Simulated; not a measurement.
# FNi: levels of theory

Aim: for FNi, compare levels of theory; the runs are relaxing the atoms, batch in weak fields and harmonic vibrations.

Program: an electronic-structure code. Level of theory: DFT unrestricted wB97X-V, scalar-relativistic (X2C), Gaussian basis x2c-TZVPPall, and further levels as typed in the inputs. These are calculated values, not measurements.

1 further run of the same task is left out (it didn't finish).

## 1. The starting structure

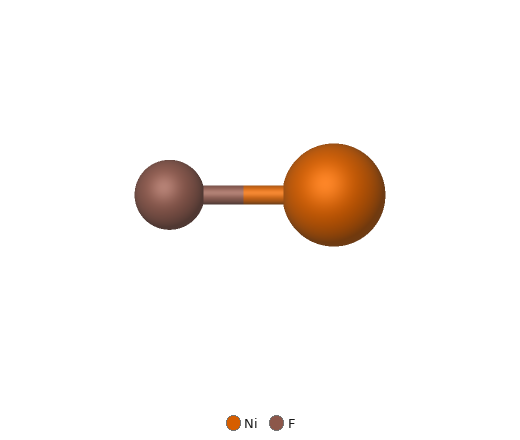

Start, viewed face on; nickel orange, fluorine brown.

Structure file:

```xyz
2

Ni    0.0000    0.0000    0.0000
F     0.0000    0.0000    1.7300
```

## 2. Relaxing the atoms: FNi

The input, input.yaml:

```yaml
relax:
  f_tol: 0.001
  max_steps: 200
crystal:
  periodic: [false, false, false]
  atoms:
    - { symbol: Ni, position_ang: [0.0, 0.0, 0.0] }
    - { symbol: F, position_ang: [0.0, 0.0, 1.73] }
magnetization:
  spin_polarized: true
  initial_magnetization: 3
basis:
  gaussian: { orbitals: x2c-TZVPPall }
hamiltonian:
  xc: { name: wB97X-V }
```

The run is started by

```console
> dft run input.yaml --threads 4 --pin off --max-ram 8192MiB --backend cpu --events-out ev --progress --plain --runs-dir out
```

Standard output, cut to the lines that bear on the results:

```text
Warning: RAYON_NUM_THREADS=4 ignored (pool sized by the plan → 4); use --threads N
[...]
Functional definition: wB97X-V
[...]
      + integral(e_c_pw_opposite_spin*poly(b97_u_opposite, cos0, cos1)) + vv10(b, c)
691 factors; their error is unknown
93 factors; integrals over basis functions are off by at most 6.0e-5 eV
[...]
mean field -44092.32683904 eV, -1620.3631244822 hartree, gradient 7.4e-6 eV, S^2 3.752601; 4 other end points of the search recorded, 0 dependent functions left out
[...]
reference -44092.32684137 eV, -1620.3631245679 hartree; 20, 17 occupied and 75, 78 virtual orbitals, 691 factors
relax step   1: F+E_penalty+E_count = -44092.32683904 eV  Δ(F+E_penalty+E_count) = +0.000e0 eV  max|allowed force component| = 6.220e-1 eV/Å  Δτ_max = 0.0000 Å  (136 SCF iters, accepted)
[...]
relax step   3: F+E_penalty+E_count = -44092.33483371 eV  Δ(F+E_penalty+E_count) = -2.608e-3 eV  max|allowed force component| = 1.668e-2 eV/Å  Δτ_max = 0.0072 Å  (70 SCF iters, accepted)
[...]
relax step   4: F+E_penalty+E_count = -44092.33484003 eV  Δ(F+E_penalty+E_count) = -6.320e-6 eV  max|allowed force component| = 2.482e-4 eV/Å  Δτ_max = 0.0004 Å  (55 SCF iters, accepted)
691 factors; their error is unknown
93 factors; integrals over basis functions are off by at most 6.0e-5 eV
[...]
mean field -44092.33484003 eV, -1620.3634185131 hartree, gradient 6.0e-6 eV, S^2 3.752624; 5 other end points of the search recorded, 0 dependent functions left out
[...]
reference -44092.33484236 eV, -1620.3634185987 hartree; 20, 17 occupied and 75, 78 virtual orbitals, 691 factors
Total energy: -44092.33484236 eV, -1620.3634185987 hartree
Relativity: scalar
Atom 0 at     0.000000    -0.000000    -0.013172 Å, force    -0.000000    -0.000000    -0.000248 eV/Å
Atom 1 at    -0.000000     0.000000     1.743172 Å, force     0.000000     0.000000     0.000248 eV/Å
Dipole moment:    -0.000000     0.000000    -0.488112 e Å
```

Wall time 33 s (4 threads of Arm Neoverse V2, shared host); peak memory 0.35 GiB.

The steps of the relaxation:

| step | energy from step 1 (eV) | largest force component (eV/Å) |
| --- | --- | --- |
| 1 | 0.0000 | 0.6220 |
| 2 | -0.0054 | 0.3483 |
| 3 | -0.0080 | 0.0167 |
| 4 | -0.0080 | 0.0002 |

Step 1 is the start.

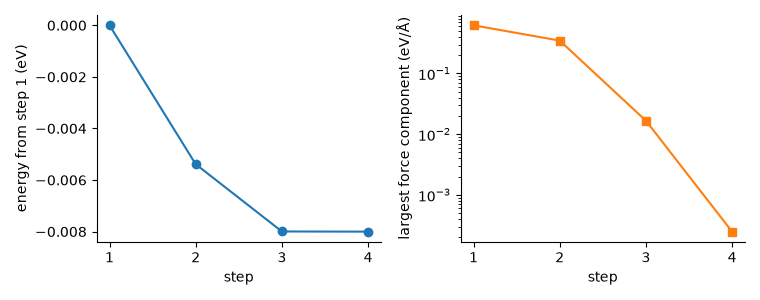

Energy and largest force along the relaxation.

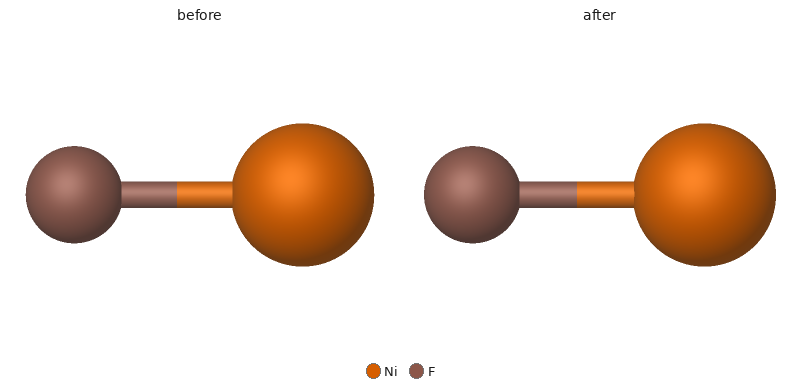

Before and after, at one scale. The change is too small to see at this scale.

Before: Bond lengths: Ni1–F2 1.730 Å.

After: Bond lengths: Ni1–F2 1.756 Å.

## 3. Batch in weak fields

It takes final geometries of earlier steps.

The input, input.yaml:

```yaml
magnetization:
  spin_polarized: true
  initial_magnetization: 3
hamiltonian:
  xc: { name: wB97X-V }
batch:
  members: [f0p.yaml, f0m.yaml, f1p.yaml, f1m.yaml, f2p.yaml, f2m.yaml]
output:
  forces: true
# f0m.yaml, one of 6 members:
crystal:
  periodic: [false, false, false]
  atoms:
    - { symbol: Ni, position_ang: [0.0, 0.0, -0.01317215] }
    - { symbol: F, position_ang: [0.0, 0.0, 1.74317215] }
basis:
  gaussian:
    orbitals: x2c-TZVPPall
    point_charges:
      - { charge: 2.500062, position_ang: [60.0, 0.0, 0.865] }
      - { charge: -2.500062, position_ang: [-60.0, 0.0, 0.865] }
```

Standard output, cut to the lines that bear on the results:

```text
Warning: RAYON_NUM_THREADS=4 ignored (pool sized by the plan → 4); use --threads N
[...]
[... 1 set-up line as earlier in the session ...]
[...]
      + integral(e_c_pw_opposite_spin*poly(b97_u_opposite, cos0, cos1)) + vv10(b, c)
[...]
      + integral(e_c_pw_opposite_spin*poly(b97_u_opposite, cos0, cos1)) + vv10(b, c)
[...]
      + integral(e_c_pw_opposite_spin*poly(b97_u_opposite, cos0, cos1)) + vv10(b, c)
[...]
      + integral(e_c_pw_opposite_spin*poly(b97_u_opposite, cos0, cos1)) + vv10(b, c)
[...]
      + integral(e_c_pw_opposite_spin*poly(b97_u_opposite, cos0, cos1)) + vv10(b, c)
[...]
      + integral(e_c_pw_opposite_spin*poly(b97_u_opposite, cos0, cos1)) + vv10(b, c)
Member 0: Total energy: -44092.33490874 eV, -1620.3634210380 hartree
Member 0: Relativity: scalar
Member 0: Atom 0 at     0.000000     0.000000    -0.013172 Å, force     0.005568    -0.000000    -0.000246 eV/Å
[...]
Member 5: Relativity: scalar
Member 5: Atom 0 at     0.000000     0.000000    -0.013172 Å, force     0.000000     0.000000    -0.025888 eV/Å
Member 5: Atom 1 at     0.000000     0.000000     1.743172 Å, force    -0.000000    -0.000000     0.025902 eV/Å
Member 5: Dipole moment:     0.000000    -0.000000    -0.494496 e Å
Member 3: Total energy: -44092.33490880 eV, -1620.3634210405 hartree
Member 3: Relativity: scalar
Member 3: Atom 0 at     0.000000     0.000000    -0.013172 Å, force     0.000000    -0.005566    -0.000244 eV/Å
Member 3: Atom 1 at     0.000000     0.000000     1.743172 Å, force     0.000000     0.005560     0.000244 eV/Å
Member 3: Dipole moment:    -0.000040    -0.006606    -0.488115 e Å
Member 2: Total energy: -44092.33490880 eV, -1620.3634210405 hartree
Member 2: Relativity: scalar
Member 2: Atom 0 at     0.000000     0.000000    -0.013172 Å, force     0.000000     0.005566    -0.000244 eV/Å
Member 2: Atom 1 at     0.000000     0.000000     1.743172 Å, force     0.000000    -0.005560     0.000244 eV/Å
Member 2: Dipole moment:    -0.000040     0.006606    -0.488115 e Å
```

Run time: 6.4 min. Hardware: 4 threads of Arm Neoverse V2, shared host; peak memory 1.1 GiB.

## 4. Harmonic vibrations

It takes the final geometry of step 3.

The input, input.yaml:

```yaml
crystal:
  periodic: [false, false, false]
  atoms:
    - { symbol: Ni, position_ang: [0.0, 0.0, -0.01317215] }
    - { symbol: F, position_ang: [0.0, 0.0, 1.74317215] }
magnetization:
  spin_polarized: true
  initial_magnetization: 3
basis:
  gaussian: { orbitals: x2c-TZVPPall }
hamiltonian:
  xc: { name: wB97X-V }
phonons: {}
```

The run is started by

```console
> dft run input.yaml --threads 4 --pin off --max-ram 8192MiB --backend cpu --events-out ev --progress --plain --runs-dir out
```

Standard output, cut to the lines that bear on the results:

```text
Warning: RAYON_NUM_THREADS=4 ignored (pool sized by the plan → 4); use --threads N
[...]
[... 1 set-up line as earlier in the session ...]
[...]
      + integral(e_c_pw_opposite_spin*poly(b97_u_opposite, cos0, cos1)) + vv10(b, c)
691 factors; their error is unknown
93 factors; integrals over basis functions are off by at most 6.0e-5 eV
[...]
mean field -44092.33484003 eV, -1620.3634185131 hartree, gradient 5.3e-6 eV, S^2 3.752624; 4 other end points of the search recorded, 0 dependent functions left out
[...]
reference -44092.33484236 eV, -1620.3634185987 hartree; 20, 17 occupied and 75, 78 virtual orbitals, 691 factors
[...]
691 factors; their error is unknown
93 factors; integrals over basis functions are off by at most 6.0e-5 eV
mean field -44092.33484003 eV, -1620.3634185132 hartree, gradient 1.8e-6 eV, S^2 3.752624; 0 other end points of the search recorded, 0 dependent functions left out
[...]
mean field -44092.33477240 eV, -1620.3634160277 hartree, gradient 1.7e-6 eV, S^2 3.752627; 0 other end points of the search recorded, 0 dependent functions left out
[...]
reference -44092.33477473 eV, -1620.3634161134 hartree; 20, 17 occupied and 75, 78 virtual orbitals, 691 factors
[...]
691 factors; their error is unknown
93 factors; integrals over basis functions are off by at most 6.0e-5 eV
mean field -44092.33477050 eV, -1620.3634159578 hartree, gradient 2.7e-6 eV, S^2 3.752622; 0 other end points of the search recorded, 0 dependent functions left out
[...]
reference -44092.33477283 eV, -1620.3634160434 hartree; 20, 17 occupied and 75, 78 virtual orbitals, 691 factors
Total energy: -44092.33484236 eV, -1620.3634185987 hartree
Relativity: scalar
Atom 0 at     0.000000     0.000000    -0.013172 Å, force    -0.000000    -0.000000    -0.000252 eV/Å
Atom 1 at     0.000000     0.000000     1.743172 Å, force     0.000000     0.000000     0.000252 eV/Å
Dipole moment:    -0.000000    -0.000000    -0.488112 e Å
Vibrations: 644.81 cm⁻¹, zero-point energy 0.039973 eV
```

It took 23 s on 4 threads of Arm Neoverse V2, shared host; peak memory 0.34 GiB.

Harmonic frequencies from the force constants, with rigid motions projected out (i: imaginary):

```
mode  cm⁻¹  IR (km/mol)
   1   646        111.8
```

## 5. Relaxing the atoms: unrestricted LDA (X2C), Gaussian basis x2c-TZVPPall

The input, input.yaml:

```yaml
relax:
  f_tol: 0.001
  max_steps: 200
crystal:
  periodic: [false, false, false]
  atoms:
    - { symbol: Ni, position_ang: [0.0, 0.0, 0.0] }
    - { symbol: F, position_ang: [0.0, 0.0, 1.73] }
magnetization:
  spin_polarized: true
  initial_magnetization: 3
basis:
  gaussian: { orbitals: x2c-TZVPPall }
hamiltonian:
  xc: lda
```

The run is started by

```console
> dft run input.yaml --threads 4 --pin off --max-ram 8192MiB --backend cpu --events-out ev --progress --plain --runs-dir out
```

Standard output, cut to the lines that bear on the results:

```text
Warning: RAYON_NUM_THREADS=4 ignored (pool sized by the plan → 4); use --threads N
[...]
Functional definition: SPW92
[...]
641 factors; their error is unknown
[...]
mean field -44004.97746983 eV, -1617.1530943713 hartree, gradient 1.2e-8 eV, S^2 3.751203; 15 other end points of the search recorded, 0 dependent functions left out
[...]
reference -44004.97750166 eV, -1617.1530955409 hartree; 20, 17 occupied and 75, 78 virtual orbitals, 641 factors
relax step   1: F+E_penalty+E_count = -44004.97746983 eV  Δ(F+E_penalty+E_count) = +0.000e0 eV  max|allowed force component| = 1.947e-1 eV/Å  Δτ_max = 0.0000 Å  (590 SCF iters, accepted)
[...]
relax step   3: F+E_penalty+E_count = -44004.97833836 eV  Δ(F+E_penalty+E_count) = -3.208e-4 eV  max|allowed force component| = 2.587e-3 eV/Å  Δτ_max = 0.0027 Å  (55 SCF iters, accepted)
[...]
relax step   4: F+E_penalty+E_count = -44004.97833850 eV  Δ(F+E_penalty+E_count) = -1.416e-7 eV  max|allowed force component| = 1.799e-5 eV/Å  Δτ_max = 0.0001 Å  (39 SCF iters, accepted)
641 factors; their error is unknown
[...]
mean field -44004.97833850 eV, -1617.1531262942 hartree, gradient 9.9e-6 eV, S^2 3.751197; 13 other end points of the search recorded, 0 dependent functions left out
[...]
reference -44004.97837034 eV, -1617.1531274642 hartree; 20, 17 occupied and 75, 78 virtual orbitals, 641 factors
Total energy: -44004.97837034 eV, -1617.1531274642 hartree
Relativity: scalar
Atom 0 at     0.000000    -0.000000     0.004420 Å, force     0.000000     0.000000     0.000018 eV/Å
Atom 1 at    -0.000000     0.000000     1.725580 Å, force    -0.000000    -0.000000    -0.000018 eV/Å
Dipole moment:     0.000000     0.000000    -0.277229 e Å
```

Run time: 10 s. Hardware: 4 threads of Arm Neoverse V2, shared host; peak memory 0.19 GiB.

The steps of the relaxation:

| step | energy from step 1 (eV) | largest force component (eV/Å) |
| --- | --- | --- |
| 1 | 0.0000 | 0.1947 |
| 2 | -0.0005 | 0.1192 |
| 3 | -0.0009 | 0.0026 |
| 4 | -0.0009 | 0.0000 |

Step 1 is the start.

Before: Bond lengths: Ni1–F2 1.730 Å.

After: Bond lengths: Ni1–F2 1.721 Å.

## 6. Batch in weak fields

It takes final geometries of earlier steps.

The input, input.yaml:

```yaml
magnetization:
  spin_polarized: true
  initial_magnetization: 3
hamiltonian:
  xc: lda
batch:
  members: [f0p.yaml, f0m.yaml, f1p.yaml, f1m.yaml, f2p.yaml, f2m.yaml]
output:
  forces: true
# f0m.yaml, one of 6 members:
crystal:
  periodic: [false, false, false]
  atoms:
    - { symbol: Ni, position_ang: [0.0, 0.0, 0.00441961] }
    - { symbol: F, position_ang: [0.0, 0.0, 1.72558039] }
basis:
  gaussian:
    orbitals: x2c-TZVPPall
    point_charges:
      - { charge: 2.500062, position_ang: [60.0, 0.0, 0.865] }
      - { charge: -2.500062, position_ang: [-60.0, 0.0, 0.865] }
```

Standard output, cut to the lines that bear on the results:

```text
Warning: RAYON_NUM_THREADS=4 ignored (pool sized by the plan → 4); use --threads N
[...]
[... 1 set-up line as earlier in the session ...]
[...]
Member 0: Total energy: -44004.97843352 eV, -1617.1531297860 hartree
Member 0: Relativity: scalar
Member 0: Atom 0 at     0.000000     0.000000     0.004420 Å, force     0.003229     0.000000     0.000053 eV/Å
Member 0: Atom 1 at     0.000000     0.000000     1.725580 Å, force    -0.003223    -0.000000    -0.000053 eV/Å
Member 0: Dipole moment:     0.006321     0.000000    -0.277224 e Å
Member 1: Total energy: -44004.97843351 eV, -1617.1531297859 hartree
Member 1: Relativity: scalar
Member 1: Atom 0 at     0.000000     0.000000     0.004420 Å, force    -0.003229     0.000000     0.000053 eV/Å
Member 1: Atom 1 at     0.000000     0.000000     1.725580 Å, force     0.003223    -0.000000    -0.000053 eV/Å
Member 1: Dipole moment:    -0.006321     0.000000    -0.277224 e Å
[...]
Member 5: Relativity: scalar
Member 5: Atom 0 at     0.000000     0.000000     0.004420 Å, force     0.000000     0.000000    -0.019522 eV/Å
Member 5: Atom 1 at     0.000000     0.000000     1.725580 Å, force    -0.000000    -0.000000     0.019532 eV/Å
Member 5: Dipole moment:     0.000000    -0.000000    -0.284235 e Å
Member 3: Total energy: -44004.97843351 eV, -1617.1531297859 hartree
Member 3: Relativity: scalar
Member 3: Atom 0 at     0.000000     0.000000     0.004420 Å, force     0.000000    -0.003229     0.000053 eV/Å
Member 3: Atom 1 at     0.000000     0.000000     1.725580 Å, force    -0.000000     0.003223    -0.000053 eV/Å
Member 3: Dipole moment:     0.000000    -0.006321    -0.277224 e Å
Member 2: Total energy: -44004.97843351 eV, -1617.1531297859 hartree
Member 2: Relativity: scalar
Member 2: Atom 0 at     0.000000     0.000000     0.004420 Å, force    -0.000000     0.003229     0.000053 eV/Å
Member 2: Atom 1 at     0.000000     0.000000     1.725580 Å, force     0.000000    -0.003223    -0.000053 eV/Å
Member 2: Dipole moment:    -0.000000     0.006321    -0.277224 e Å
```

Wall time 81 s (4 threads of Arm Neoverse V2, shared host); peak memory 0.5 GiB.

## 7. Harmonic vibrations

It takes the final geometry of step 6.

The input, input.yaml:

```yaml
crystal:
  periodic: [false, false, false]
  atoms:
    - { symbol: Ni, position_ang: [0.0, 0.0, 0.00441961] }
    - { symbol: F, position_ang: [0.0, 0.0, 1.72558039] }
magnetization:
  spin_polarized: true
  initial_magnetization: 3
basis:
  gaussian: { orbitals: x2c-TZVPPall }
hamiltonian:
  xc: lda
phonons: {}
```

The run is started by

```console
> dft run input.yaml --threads 4 --pin off --max-ram 8192MiB --backend cpu --events-out ev --progress --plain --runs-dir out
```

Standard output, cut to the lines that bear on the results:

```text
Warning: RAYON_NUM_THREADS=4 ignored (pool sized by the plan → 4); use --threads N
[...]
[... 1 set-up line as earlier in the session ...]
[...]
641 factors; their error is unknown
[...]
mean field -44004.97833850 eV, -1617.1531262944 hartree, gradient 6.9e-9 eV, S^2 3.751197; 16 other end points of the search recorded, 0 dependent functions left out
[...]
reference -44004.97837034 eV, -1617.1531274644 hartree; 20, 17 occupied and 75, 78 virtual orbitals, 641 factors
[...]
641 factors; their error is unknown
mean field -44004.97833850 eV, -1617.1531262944 hartree, gradient 8.7e-7 eV, S^2 3.751197; 0 other end points of the search recorded, 0 dependent functions left out
[...]
reference -44004.97837034 eV, -1617.1531274644 hartree; 20, 17 occupied and 75, 78 virtual orbitals, 641 factors
[...]
641 factors; their error is unknown
[...]
641 factors; their error is unknown
[...]
mean field -44004.97826806 eV, -1617.1531237056 hartree, gradient 9.4e-7 eV, S^2 3.751199; 0 other end points of the search recorded, 0 dependent functions left out
[...]
reference -44004.97829989 eV, -1617.1531248754 hartree; 20, 17 occupied and 75, 78 virtual orbitals, 641 factors
[...]
641 factors; their error is unknown
mean field -44004.97826743 eV, -1617.1531236826 hartree, gradient 7.6e-7 eV, S^2 3.751195; 0 other end points of the search recorded, 0 dependent functions left out
[...]
reference -44004.97829927 eV, -1617.1531248527 hartree; 20, 17 occupied and 75, 78 virtual orbitals, 641 factors
Total energy: -44004.97837034 eV, -1617.1531274644 hartree
Relativity: scalar
Atom 0 at     0.000000     0.000000     0.004420 Å, force     0.000000     0.000000     0.000018 eV/Å
Atom 1 at     0.000000     0.000000     1.725580 Å, force     0.000000    -0.000000    -0.000018 eV/Å
Dipole moment:     0.000000    -0.000000    -0.277229 e Å
Vibrations: 654.96 cm⁻¹, zero-point energy 0.040602 eV
```

It took 8.3 s on 4 threads of Arm Neoverse V2, shared host; peak memory 0.18 GiB.

Harmonic frequencies from the force constants, with rigid motions projected out (i: imaginary):

| mode | cm⁻¹ | IR (km/mol) |
| --- | --- | --- |
| 1 | 656 | 64.8 |

## 8. Summary of results

```
step                                                    level  energy above the lowest (eV)  charge  2S+1 typed  ⟨S²⟩  dipole (D)  bond (Å)   time
   2  unrestricted wB97X-V (X2C), Gaussian basis x2c-TZVPPall                         0.000       0           4  3.75        2.34     1.756   33 s
   4  unrestricted wB97X-V (X2C), Gaussian basis x2c-TZVPPall                         0.000       0           4  3.75        2.34     1.756   23 s
   5      unrestricted LDA (X2C), Gaussian basis x2c-TZVPPall                         0.000       0           4  3.75        1.33     1.721   10 s
   7      unrestricted LDA (X2C), Gaussian basis x2c-TZVPPall                         0.000       0           4  3.75        1.33     1.721  8.3 s
```

Energies compare only among runs of one formula, size, charge, level and basis; each such set counts from its lowest member.

| quantity | value |
| --- | --- |
| mean polarisability (step 3) | 4.71 Å³ |
| harmonic frequencies (step 4) | 646 cm⁻¹ |
| zero-point energy (step 4) | 0.040 eV |
| mean polarisability (step 6) | 4.72 Å³ |
| harmonic frequencies (step 7) | 656 cm⁻¹ |
| zero-point energy (step 7) | 0.041 eV |

**Reading.** In step 4 all modes are real: a minimum. In step 7 all modes are real: a minimum.
